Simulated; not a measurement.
# 1T-PbSSe monolayer in a perpendicular field

Aim: how the 1T-PbSSe monolayer screens a field along its normal, and what the field does to its bands. A positive field points along +c.

Main program and level: unnamed code; plane-wave DFT, PBE-D3(BJ), built-in PAW (set soft_1); PAW set soft_1.

## Step 1: Starting point

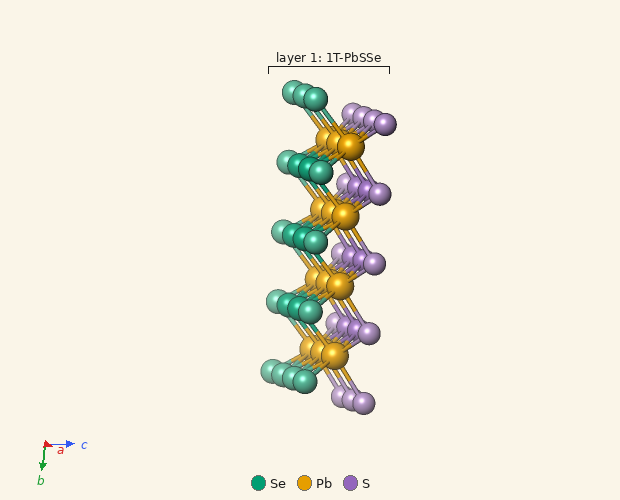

The cell as given, from the side, with the c axis across the page (selenium teal, lead orange, sulfur purple). 2×3×1 cells are drawn. Some periodic images of atoms are drawn too.

The cell holds 3 atoms: 1 Se, 1 Pb and 1 S. Cell: a = 3.521 Å, b = 3.521 Å, c = 36.559 Å, α = 90.0°, β = 90.0°, γ = 120.0°. Vacuum lies along c.

As a file:

```cif
data_structure
_symmetry_space_group_name_H-M 'P 1'
_symmetry_Int_Tables_number 1
_cell_length_a 3.5206
_cell_length_b 3.5206
_cell_length_c 36.5589
_cell_angle_alpha 90.000
_cell_angle_beta 90.000
_cell_angle_gamma 120.000
_cell_volume 392.42
loop_
_atom_site_label
_atom_site_type_symbol
_atom_site_fract_x
_atom_site_fract_y
_atom_site_fract_z
_atom_site_occupancy
Se1 Se 0.66667 0.33333 0.46227 1
Pb2 Pb 0.00000 0.00000 0.50366 1
S3 S 0.33333 0.66667 0.53773 1
```

## Step 2: Relaxing the slab

The starting cell is a guess, so the in-plane lattice and the atoms are relaxed first, with the slab cut off from its images along the normal.

Input file input.yaml:

```yaml
crystal:
  lattice:
    - [3.520592, 0.0, 0.0]
    - [-1.760296, 3.0489221084, 0.0]
    - [0.0, 0.0, 36.5589195938]
  atoms:
    - { symbol: Se, position: [0.6666666667, 0.3333333333, 0.4622674901] }
    - { symbol: Pb, position: [0.0, 0.0, 0.5036569363] }
    - { symbol: S, position: [0.3333333333, 0.6666666667, 0.5377325099] }
  periodic: [true, true, false]
kpoints:
  mp_grid: { grid: [12, 12, 1] }
hamiltonian:
  xc: pbe
  dispersion: d3bj
  pseudopotentials: { kind: paw, paw: { folder: soft_1 } }
scf:
  occupations: { method: fermi_dirac, width: 0.05 }
  convergence: { dr2_threshold: 1.0e-09 }
relax:
  f_tol: 0.004
  max_steps: 90
  cell: {}
output:
  write_potential: true
  write_density: true
  volumetric_format: npy
```

The run is started by

```sh
dft run input.yaml --threads 2 --pin off --max-ram 3072MiB --backend cpu --events-out ev --progress --plain --runs-dir out
```

Numbers of over 12 decimals in the logs are rounded to 6 here.

The program printed:

```text
Warning: relax.cell: scf.convergence.dr2_threshold = 1e-9 eV is looser than the 1.84286471109e-10 eV advised for a relaxation that steers and ends on the stress (1e-10 eV for each atom of the cell: 3, times the square of relax.cell.stress_2d_tol = 0.05 N/m over 12.8 Å (the atoms' height at the walk's start and 5 Å past either face), 3.919e-2 GPa, over a crystal's default 0.05). What an SCF threshold leaves in a stress goes as its square root, and in the free energy as the threshold itself, and one threshold admits the most on a small cell: [figures from the program's tests cut] Set scf.convergence.dr2_threshold to 1.84286471109e-10 eV or tighter. [rest of the remark cut]
Engine: dft, aarch64-unknown-linux-gnu
Pseudopotentials: kind: paw
Pseudopotential: Se, paw, valence charge 16, recommended cutoff 420 eV (normal), soft_1/Se.paw
Pseudopotential: Pb, paw, valence charge 14, recommended cutoff 420 eV (normal), soft_1/Pb.paw
Pseudopotential: S, paw, valence charge 6, recommended cutoff 420 eV (normal), soft_1/S.paw
Functional definition: PBE
  parameter kappa = 0.804
  parameter beta = 0.066725
  exchange = pbe_x(kappa = kappa, mu = beta*pi^2/3)
  correlation = pbe_c(beta = beta)
Crystal: 3 atoms, lattice volume = 392.424 Å³
Basis set: ecut = 420 eV, 7617 PW (Γ), exchange–correlation on 48×48×500 points (8 copies of the dense FFT grid, shifted against one another)
Bands: 22, of which v1, the nominal top of the filled ones, is band 18 counted from 1 (17 counted from 0)
Symmetry: 6 space group operations
Space group: P3m1 (ITA 156), of the structure as read, at distance tolerance 7.3e-5 Å
k-points: 19 of 144 (time reversal used)
Non-local potential: Se, projectors of the file, l = 0: 2, l = 1: 2, l = 2: 3, l = 3: 1
Non-local potential: Pb, projectors of the file, l = 0: 2, l = 1: 2, l = 2: 2, l = 3: 1
Non-local potential: S, projectors of the file, l = 0: 2, l = 1: 2, l = 2: 1
PAW form: soft (Blöchl's): semilocal exchange-correlation on the pseudo side does not see the compensation charge
PAW one-centre angular grid: Se, 590 points (default); XC on 64 Gauss nodes
PAW one-centre angular grid: Pb, 590 points (default); XC on 64 Gauss nodes
PAW one-centre angular grid: S, 110 points (default); XC on 64 Gauss nodes
Initial density: superposition of atomic densities (neutral atoms: chi_scale 0, normalization atom)
Initial wavefunctions: pseudopotential atomic-orbital guess
Functional: x = pbe(κ = 0.804, μ = 0.219515), c = pbe(β = 0.066725)
SCF iter   1: F=—  HF=-18278.749306 eV  |F-HF|=—  |Δ(HF+E_count)|=         —  Δρ=1.87e-2  dr2=1.63e0  ethr=3.10e-3  ⟨swp⟩=21.7  Hψ=4800  notcnv=0
preconditioner: auto → Resta (q_TF=auto, 1.832 Å⁻¹)  ε∞=1.4  [insulator: Δε(μ)=0.860 eV  Ē_g=14.857 eV  σ=0.050 eV  W_gap=1.00  n_scr=20 (ndim 8)  ℏωp=9.6 eV  f_vac=0.811  D(μ)=0.00/eV (n_scr^D=0)  ε∞_Penn≈1.4  vacuum switching on, ρ_ref=1.6e-2 e/Å³]
SCF iter   2: F=—  HF=-18278.249177 eV  |F-HF|=—  |Δ(HF+E_count)|=   5.00e-1  Δρ=7.75e-3  dr2=1.84e-1  ethr=3.10e-3  ⟨swp⟩=4.9  Hψ=1185  notcnv=0
SCF iter   3: F=—  HF=-18278.278769 eV  |F-HF|=—  |Δ(HF+E_count)|=   2.96e-2  Δρ=3.93e-3  dr2=3.54e-1  ethr=5.12e-4  ⟨swp⟩=6.4  Hψ=1241  notcnv=0
SCF iter   4: F=—  HF=-18278.257839 eV  |F-HF|=—  |Δ(HF+E_count)|=   2.09e-2  Δρ=2.55e-3  dr2=1.69e-1  ethr=5.12e-4  ⟨swp⟩=5.8  Hψ=1134  notcnv=0
SCF iter   5: F=—  HF=-18278.241859 eV  |F-HF|=—  |Δ(HF+E_count)|=   1.60e-2  Δρ=1.22e-3  dr2=2.62e-2  ethr=4.70e-4  ⟨swp⟩=3.5  Hψ=632  notcnv=0
SCF iter   6: F=—  HF=-18278.240452 eV  |F-HF|=—  |Δ(HF+E_count)|=   1.41e-3  Δρ=2.85e-4  dr2=4.99e-4  ethr=7.28e-5  ⟨swp⟩=3.2  Hψ=693  notcnv=0
SCF iter   7: F=—  HF=-18278.240694 eV  |F-HF|=—  |Δ(HF+E_count)|=   2.42e-4  Δρ=9.92e-5  dr2=4.13e-5  ethr=1.39e-6  ⟨swp⟩=3.7  Hψ=1071  notcnv=0
SCF iter   8: F=—  HF=-18278.240650 eV  |F-HF|=—  |Δ(HF+E_count)|=   4.38e-5  Δρ=4.49e-5  dr2=1.07e-5  ethr=1.15e-7  ⟨swp⟩=3.0  Hψ=926  notcnv=0
SCF iter   9: F=—  HF=-18278.240648 eV  |F-HF|=—  |Δ(HF+E_count)|=   2.33e-6  Δρ=1.99e-5  dr2=1.82e-6  ethr=2.97e-8  ⟨swp⟩=3.9  Hψ=1009  notcnv=0
SCF iter  10: F=—  HF=-18278.240630 eV  |F-HF|=—  |Δ(HF+E_count)|=   1.79e-5  Δρ=4.31e-6  dr2=3.04e-7  ethr=5.05e-9  ⟨swp⟩=3.2  Hψ=991  notcnv=0
SCF iter  11: F=—  HF=-18278.240630 eV  |F-HF|=—  |Δ(HF+E_count)|=   2.13e-8  Δρ=3.44e-6  dr2=5.19e-8  ethr=8.44e-10  ⟨swp⟩=3.0  Hψ=872  notcnv=0
SCF iter  12: F=—  HF=-18278.240630 eV  |F-HF|=—  |Δ(HF+E_count)|=   2.80e-8  Δρ=5.63e-7  dr2=3.30e-9  ethr=1.44e-10  ⟨swp⟩=2.9  Hψ=952  notcnv=0
SCF iter  13: F=-18278.240630 eV  HF=-18278.240630 eV  |F-HF|=2.00e-10  |Δ(HF+E_count)|=  7.13e-10  Δρ=9.27e-8  dr2=2.02e-10  ethr=2.78e-12  ⟨swp⟩=14.7  Hψ=3714  notcnv=0
SCF 1 converged in 13 iterations: F = -18278.240630 eV  dr2 = 2.02e-10
  greatest PAW one-centre occupation: 1.000 electrons in one spin orbital (limit 2), on the Se atom at site 0 (counted from 0), in its partial waves of l = 2
relax step   1: F+E_penalty+E_count = -18278.24063008 eV  Δ(F+E_penalty+E_count) = +0.000e0 eV  max|allowed force component| = 5.857e0 eV/Å  Δτ_max = 0.0000 Å  P = +23.676 N/m  Ω = 392.424 Å³  fix = [c, alpha, beta]  reactions: c +0.000 N/m  (13 SCF iters, accepted)
Crystal: 3 atoms, lattice volume = 401.356 Å³
Basis set: ecut = 420 eV, 7725 PW (Γ), exchange–correlation on 48×48×500 points (8 copies of the dense FFT grid, shifted against one another)
Initial density: handed on by an earlier stage of this run
Initial wavefunctions: those handed on with the density
iter 1 solved again at ethr=3.91e-4 eV; its pass at ethr=3.10e-3 eV (dr2=1.41e-1 eV) is discarded
SCF iter   1: F=—  HF=-18279.872270 eV  |F-HF|=—  |Δ(HF+E_count)|=         —  Δρ=4.69e-3  dr2=1.40e-1  ethr=3.91e-4  ⟨swp⟩=2.5  Hψ=4001  notcnv=0
preconditioner: auto → LDOS  [metal: Δε(μ)=0.079 eV  Ē_g=14.340 eV  σ=0.050 eV  W_gap=0.37  n_scr=20 (ndim 8)  ℏωp=9.5 eV  f_vac=0.806  D(μ)=0.92/eV (n_scr^D=6)  β→1.0]
SCF iter   2: F=—  HF=-18279.857517 eV  |F-HF|=—  |Δ(HF+E_count)|=   1.48e-2  Δρ=2.31e-3  dr2=6.74e-2  ethr=3.88e-4  ⟨swp⟩=5.2  Hψ=1264  notcnv=0
SCF iter   3: F=—  HF=-18279.842455 eV  |F-HF|=—  |Δ(HF+E_count)|=   1.51e-2  Δρ=6.44e-4  dr2=7.04e-3  ethr=1.87e-4  ⟨swp⟩=4.7  Hψ=970  notcnv=0
SCF iter   4: F=—  HF=-18279.841506 eV  |F-HF|=—  |Δ(HF+E_count)|=   9.49e-4  Δρ=1.77e-4  dr2=3.25e-4  ethr=1.96e-5  ⟨swp⟩=3.3  Hψ=758  notcnv=0
SCF iter   5: F=—  HF=-18279.841506 eV  |F-HF|=—  |Δ(HF+E_count)|=   2.00e-7  Δρ=6.08e-5  dr2=1.35e-5  ethr=9.04e-7  ⟨swp⟩=3.2  Hψ=860  notcnv=0
[...]
SCF iter   8: F=—  HF=-18280.450031 eV  |F-HF|=—  |Δ(HF+E_count)|=   6.87e-8  Δρ=9.97e-7  dr2=3.55e-9  ethr=3.19e-10  ⟨swp⟩=3.4  Hψ=869  notcnv=0
SCF iter   9: F=-18280.450031 eV  HF=-18280.450031 eV  |F-HF|=3.15e-9  |Δ(HF+E_count)|=   1.36e-8  Δρ=3.06e-7  dr2=3.65e-10  ethr=2.78e-12  ⟨swp⟩=13.2  Hψ=3493  notcnv=0
SCF 3 converged in 9 iterations: F = -18280.450031 eV  dr2 = 3.65e-10
relax step   3: F+E_penalty+E_count = -18280.45003116 eV  Δ(F+E_penalty+E_count) = -6.086e-1 eV  max|allowed force component| = 8.173e-1 eV/Å  Δτ_max = 0.0326 Å  P = +4.328 N/m  Ω = 440.907 Å³  energy of the carried Pulay correction = -1.606e-3 eV  fix = [c, alpha, beta]  reactions: c +0.000 N/m  (9 SCF iters, accepted)
[...]
relax step   4: F+E_penalty+E_count = -18280.57442105 eV  Δ(F+E_penalty+E_count) = -1.244e-1 eV  max|allowed force component| = 2.387e-1 eV/Å  Δτ_max = 0.0163 Å  P = +1.155 N/m  Ω = 465.568 Å³  energy of the carried Pulay correction = -2.353e-3 eV  fix = [c, alpha, beta]  reactions: c +0.000 N/m  (9 SCF iters, accepted)
[...]
relax step   5: F+E_penalty+E_count = -18280.58628457 eV  Δ(F+E_penalty+E_count) = -1.186e-2 eV  max|allowed force component| = 3.861e-2 eV/Å  Δτ_max = 0.0091 Å  P = +0.175 N/m  Ω = 474.597 Å³  energy of the carried Pulay correction = -2.617e-3 eV  fix = [c, alpha, beta]  reactions: c +0.000 N/m  (9 SCF iters, accepted)
[...]
relax step   6: F+E_penalty+E_count = -18280.58655754 eV  Δ(F+E_penalty+E_count) = -2.730e-4 eV  max|allowed force component| = 4.163e-4 eV/Å  Δτ_max = 0.0026 Å  P = +0.014 N/m  Ω = 476.036 Å³  energy of the carried Pulay correction = -2.658e-3 eV  fix = [c, alpha, beta]  reactions: c +0.000 N/m  (7 SCF iters, accepted)
[...]
relax step   7: F+E_penalty+E_count = -18280.58956650 eV  Δ(F+E_penalty+E_count) = -3.009e-3 eV  max|allowed force component| = 1.244e-3 eV/Å  Δτ_max = 0.0000 Å  P = +0.053 N/m  Ω = 476.036 Å³  fix = [c, alpha, beta]  reactions: c +0.000 N/m  stress off target by 5.28e-2 N/m on what of the cell is left free  SCF on the basis re-selected at this cell (its energy is not comparable with the rows above)  (8 SCF iters)
[...]
relax step   8: F+E_penalty+E_count = -18280.58959135 eV  Δ(F+E_penalty+E_count) = -2.486e-5 eV  max|allowed force component| = 1.106e-3 eV/Å  Δτ_max = 0.0012 Å  P = +0.004 N/m  Ω = 476.785 Å³  energy of the carried Pulay correction = -1.357e-5 eV  fix = [c, alpha, beta]  reactions: c +0.000 N/m  (6 SCF iters, accepted)
iter 1 solved again at ethr=1.92e-6 eV; its pass at ethr=3.10e-3 eV (dr2=6.90e-4 eV) is discarded
SCF iter   1: F=—  HF=-18280.588812 eV  |F-HF|=—  |Δ(HF+E_count)|=         —  Δρ=2.72e-5  dr2=1.64e-7  ethr=1.92e-6  ⟨swp⟩=4.8  Hψ=4920  notcnv=0
eigensolver tolerance schedule: the retry pair's looser diagonalisation over-reported the residual by 4196.57 of it (diagonalisation noise at an unbounded share of the residual, at the tolerance the schedule requests for it); recorded, not acted on — ethr = c·dr2/N_el stays at c = 1.0e-1
preconditioner: auto → LDOS  [insulator: Δε(μ)=0.190 eV  Ē_g=13.426 eV  σ=0.050 eV  W_gap=0.73  n_scr=20 (ndim 8)  ℏωp=8.7 eV  f_vac=0.806  D(μ)=0.34/eV (n_scr^D=4)  ε∞_Penn≈1.4  β→1.0]
SCF iter   2: F=—  HF=-18280.589605 eV  |F-HF|=—  |Δ(HF+E_count)|=   7.93e-4  Δρ=6.34e-6  dr2=6.98e-7  ethr=4.57e-10  ⟨swp⟩=6.7  Hψ=1729  notcnv=0
SCF iter   3: F=—  HF=-18280.589605 eV  |F-HF|=—  |Δ(HF+E_count)|=   1.53e-7  Δρ=1.74e-6  dr2=6.93e-8  ethr=4.57e-10  ⟨swp⟩=4.1  Hψ=916  notcnv=0
SCF iter   4: F=—  HF=-18280.589604 eV  |F-HF|=—  |Δ(HF+E_count)|=   9.19e-7  Δρ=1.19e-6  dr2=5.84e-8  ethr=1.92e-10  ⟨swp⟩=2.4  Hψ=566  notcnv=0
SCF iter   5: F=—  HF=-18280.589605 eV  |F-HF|=—  |Δ(HF+E_count)|=   8.83e-7  Δρ=4.10e-7  dr2=4.02e-9  ethr=1.62e-10  ⟨swp⟩=1.9  Hψ=495  notcnv=0
SCF iter   6: F=-18280.589605 eV  HF=-18280.589605 eV  |F-HF|=1.47e-8  |Δ(HF+E_count)|=   1.51e-8  Δρ=1.01e-7  dr2=3.49e-10  ethr=2.78e-12  ⟨swp⟩=14.8  Hψ=3915  notcnv=0
SCF 9 converged in 6 iterations: F = -18280.589605 eV  dr2 = 3.49e-10
relax step   9: F+E_penalty+E_count = -18280.58960461 eV  Δ(F+E_penalty+E_count) = -1.326e-5 eV  max|allowed force component| = 1.105e-3 eV/Å  Δτ_max = 0.0000 Å  P = +0.004 N/m  Ω = 476.785 Å³  fix = [c, alpha, beta]  reactions: c +0.000 N/m  stress off target by 3.67e-3 N/m on what of the cell is left free  SCF on the basis re-selected at this cell (its energy is not comparable with the rows above)  (6 SCF iters)
basis re-selected at this cell: Δ(F+E_penalty+E_count) = -1.326e-5 eV, ΔP = -0.000 N/m vs the last step (what re-selecting the basis moved, of the pressure what is left beyond the Pulay correction that the steps carried, after the strain that the cell walked since its last selection, with what the two solves' SCF thresholds leave and, on support functions, any second-order correction that the steps lacked; it is no m [...]
WARN: The input density's exchange-correlation potential varies sharply where the density is thin. Do not read a vacuum level from v_tot or v_xc, or from such a field of the output density. On a cell that repeats whose density bears no net charge and no dipole along the vacuum's axis use v_es (v_loc + v_h of the components); under efield.dipole_correction with no amplitude use v_es + v_field, which holds any external [...]
SCF converged after 6 iterations
Free energy (F): -18280.589605 eV
Harris-Foulkes:  -18280.589605 eV  (|F-HF|=1.47e-8)
Internal energy: -18280.586159 eV  (E = F + TS)
E sigma→0 (E₀):  -18280.587882 eV
Entropy (-TS):   -0.003446 eV (-1.149 meV/atom)
Fermi energy:    -6.028702 eV
--- Per-component energies (eV) ---
  E_band       = -932.246782
  E_kinetic    = 508.408861
  E_local      = -72755.668873  (includes V_loc(G=0)·N_el)
  E_nonlocal   = -10.410831
  E_hartree    = 36055.120613
  E_xc         = -375.188008
  E_vxc        = -305.475345  (∫ρ·V_xc dr)
  E_paw        = -13139.418376  (= ΣΔE_a)
  E_vpaw       = -479.340314  (= ΣTr[D̂ρ^β])
  E_aug_tail   = -0.000370  (compensation charges beyond the density's cutoff)
  E_ewald      = 31437.269066
  E_disp       = -0.698241  (pairwise vdW)
  E_smearing   = -0.003446  (= −TS)
  E_closure    = 0.000000  (closes the sum)
  Σ components = -18280.589605   (vs F -18280.589605, Δ=0.00e0)
--- Forces (eV/Å), atoms counted from 1 ---
  atom   1  Se    -0.00000000     0.00000000     0.00110442
  atom   2  Pb    -0.00000000    -0.00000000    -0.00062236
  atom   3  S      0.00000000    -0.00000000    -0.00048327
  max |Σ_I F_I| component: 1.22e-6 eV/Å
--- 2D stress c σ (N/m, compression-positive) ---
        0.003672      -0.000000      -0.000000
       -0.000000       0.003672       0.000000
       -0.000000       0.000000       0.000000
  P = ½ c Tr σ = 0.0037 N/m
--- Band table (eV; the first three rows and the last of 19) ---
  k-point 0: bands = [... 14 lower, -7.0000, -7.0000, -6.1414, -6.1414, -5.4191, -2.9469, -1.2690, -1.2690]
  k-point 1: bands = [... 14 lower, -7.3437, -7.1150, -6.5484, -6.1658, -5.1125, -2.5610, -1.4984, -1.1368]
  k-point 2: bands = [... 14 lower, -7.4000, -7.3951, -7.1234, -6.2350, -4.8737, -2.2078, -1.2924, -0.8351]
  k-point 18: bands = [... 14 lower, -9.3988, -9.1765, -7.0876, -6.9470, -5.1712, -1.0815, -1.0075, 0.3059]
  the weakly bound empty levels are not read free of the cell's end (no_gap_told)
--- Relaxed structure (7 steps of the walk, 7 accepted, 2 SCFs on fresh bases) ---
  F+E_penalty+E_count = -18280.58960461 eV   max|allowed force component| = 1.105e-3 eV/Å   (the final SCF, on the basis selected at the relaxed cell)
  cell:  # Å, volume = 476.7851 Å³
    - [3.880604, 2.6646263402386214e-17, 0]
    - [-1.940302, 3.360702, 0]
    - [0, 0, 36.5589195938]
  atoms:
    - { symbol: Se, position: [0.666667, 0.333333, 0.456220] }
    - { symbol: Pb, position: [0, 0, 0.502734] }
    - { symbol: S, position: [0.333333, 0.666667, 0.544703] }
```

It took 80 s on 2 threads of Arm Neoverse V2, shared host; peak memory 0.7 GiB.

Relaxation path:

| step | energy less that of the first step (eV) | largest force component (eV/Å) | volume (Å³) |
| --- | --- | --- | --- |
| 1 | 0.0000 | 5.8571 | 392.42 |
| 2 | -1.6008 | 2.2827 | 401.36 |
| 3 | -2.2094 | 0.8173 | 440.91 |
| 4 | -2.3338 | 0.2387 | 465.57 |
| 5 | -2.3457 | 0.0386 | 474.60 |
| 6 | -2.3459 | 0.0004 | 476.04 |
| 7* | -2.3489 | 0.0012 | 476.04 |
| 8 | -2.3490 | 0.0011 | 476.79 |
| 9* | -2.3490 | 0.0011 | 476.79 |

Relaxation steps marked * repeat the geometry before them on a plane-wave basis chosen anew for their cell, so energy and pressure can jump there.

The run keeps the 6 symmetry operations that it works with, so distortions that break them were not tested.

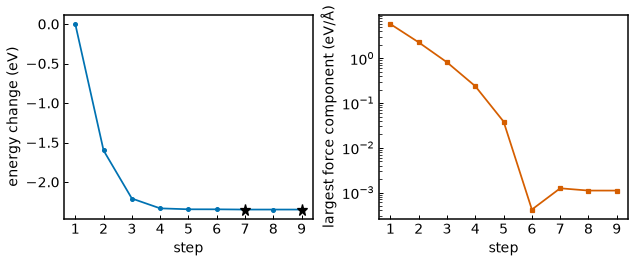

Energy and largest force along the relaxation. Stars mark steps on a basis chosen anew.

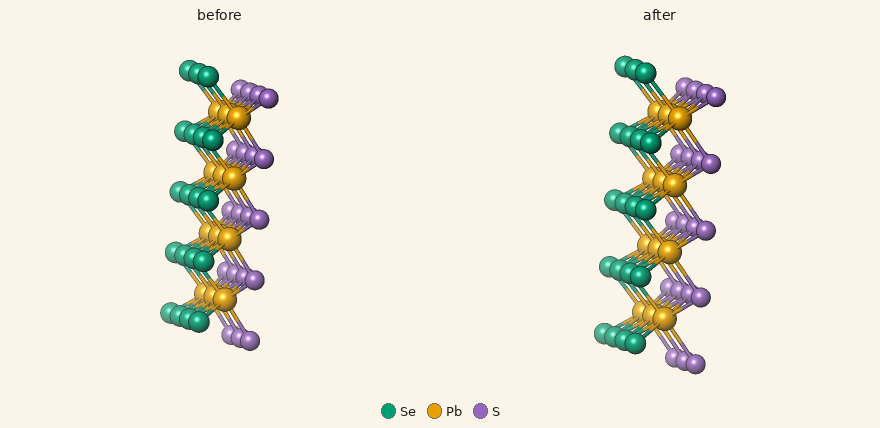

Before and after, at one scale.

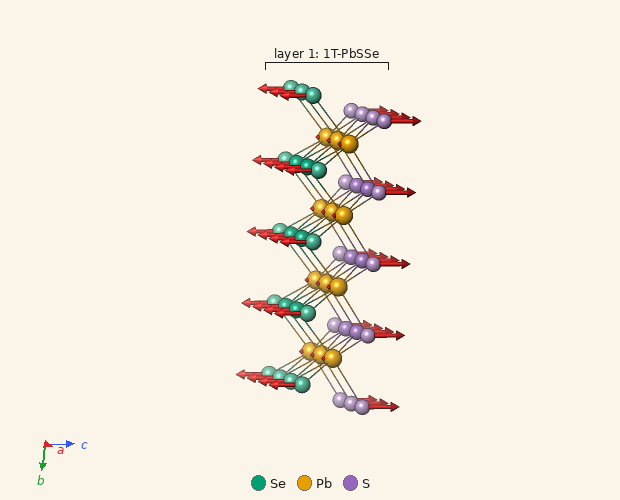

Displacements in the relaxation, exaggerated, measured against the changing cell; the longest in the cell stands for 0.25 Å. 2×3×1 cells are drawn. Some periodic images of atoms are drawn too.

| cell as run | before | after | change |
| --- | --- | --- | --- |
| a (Å) | 3.521 | 3.881 | +10.2 % |
| b (Å) | 3.521 | 3.881 | +10.2 % |

The atoms that moved most (Å, along periodic axes as changes of fractional coordinates times the final cell, across vacuum about the mean position):

| atom | dx | dy | dz | length |
| --- | --- | --- | --- | --- |
| S3 | 0.000 | 0.000 | 0.255 | 0.255 |
| Se1 | 0.000 | 0.000 | -0.221 | 0.221 |
| Pb2 | 0.000 | 0.000 | -0.034 | 0.034 |

Final coordinates:

```xyz
3
Lattice="3.8806 0.0000 0.0000 -1.9403 3.3607 0.0000 0.0000 0.0000 36.5589" Properties=species:S:1:pos:R:3
Se    1.9403    1.1202   16.6789
Pb    0.0000    0.0000   18.3794
S     0.0000    2.2405   19.9138
```

Numbers from this step:

- energy at zero smearing: -18280.5879 eV

The lattice constant a goes from 3.521 to 3.881 Å.

(Continued in part 2 of 2.)

[Logs are printed without paths, hosts, clocks, repeated set-up lines and the standing remarks that a program may print on its own settings, such as how far it seeks lower states.]

[Hosts, paths, dates, database ids (printed as entryN), source tags and the programs' standing remarks are cut or masked in the printed files.]

[Maps of the electrostatic potential energy from the program leave out the sawtooth potential of an applied field or a dipole correction, so their vacuum need not be flat; planar profiles and work functions include it.]
